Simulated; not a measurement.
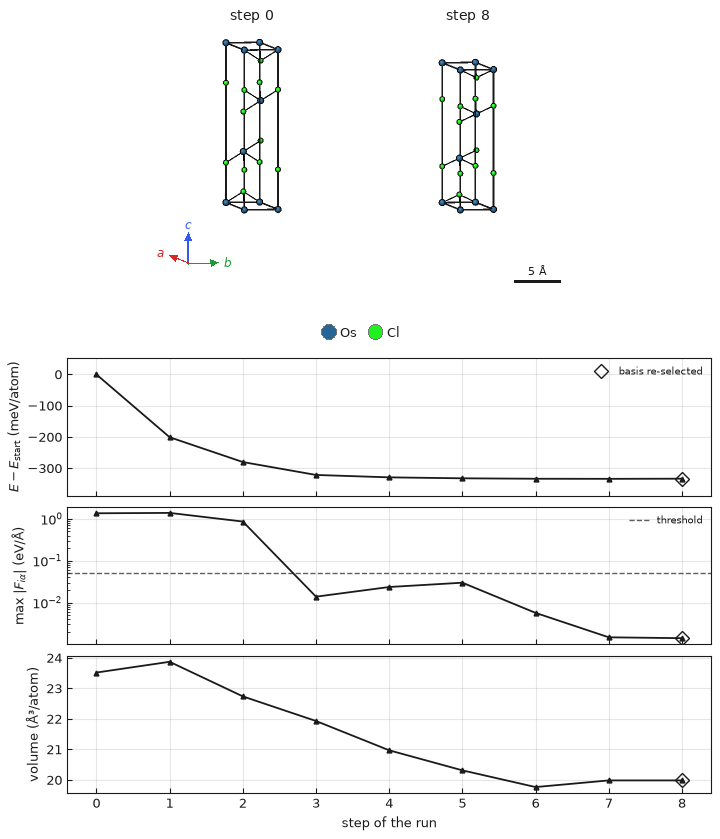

First and last geometry of a relaxation of a crystal of OsCl2 (a generated structure, set up in R-3m) (coarse preliminary run), with the history of the run. Style: ball-and-stick. Shown: the conventional cell (3 times the calculation's cell), from a free direction. Lengths and directions refer to the drawn axes.

Computed with DFT PBE+D3(BJ), scalar-relativistic, plane waves, PAW.

The input:
```yaml
crystal:
  lattice:
    - [1.8406297027, 1.0626880543, 6.0123394286]
    - [-1.8406297027, 1.0626880543, 6.0123394286]
    - [0.0, -2.1253761086, 6.0123394286]
  atoms:
    - { symbol: Os, position: [0.0, 0.0, 0.0] }
    - { symbol: Cl, position: [0.25, 0.25, 0.25] }
    - { symbol: Cl, position: [0.75, 0.75, 0.75] }
basis:
  ecutwfc: 420
kpoints:
  mp_grid: { grid: [6, 6, 6] }
hamiltonian:
  xc: pbe
  dispersion: d3bj
scf:
  occupations: { method: gaussian, width: 0.1 }
output:
  forces: true
  stress: true
  eigenvalues: true
relax:
  adjacent_minimum: "off"
  f_tol: 0.05
  max_steps: 80
  cell: { stress_tol: 0.5 }
```

**What do the curves and the structures tell?**

It converged. The largest moves relative to the cell, 0.15 Å, are those of Cl2 and Cl3. Cl3 goes along −c. Os stays in place. The drawn cell changes as follows: a = b 3.681 → 3.627 Å (−1.5 %), c 18.037 → 15.790 Å (−12.5 %); the volume changes by −15.0 %. Near-neighbour distances that change, for instance: Os1–Cl2 2.603 → 2.396 Å. Bond angles that change, for instance: Cl2–Os1–Cl3 90.0° → 81.6°, Os1–Cl3–Os1 90.0° → 98.4°, Cl2–Os1–Cl2 90.0° → 98.4°. The space group stays R-3m (No. 166). After 7 accepted moves (8 points after the start) the energy has fallen by 333 meV per atom. Largest force component: 1.4 eV/Å at the start, 0.0014 eV/Å at the end. The pressure goes from −3.44 to 0.02 GPa. The SCF was repeated once at an unchanged geometry on a basis and grid sized afresh for the cell, which shifted the energy by 0.5 meV per atom at most. The run took roughly 13 core-seconds on a shared host.
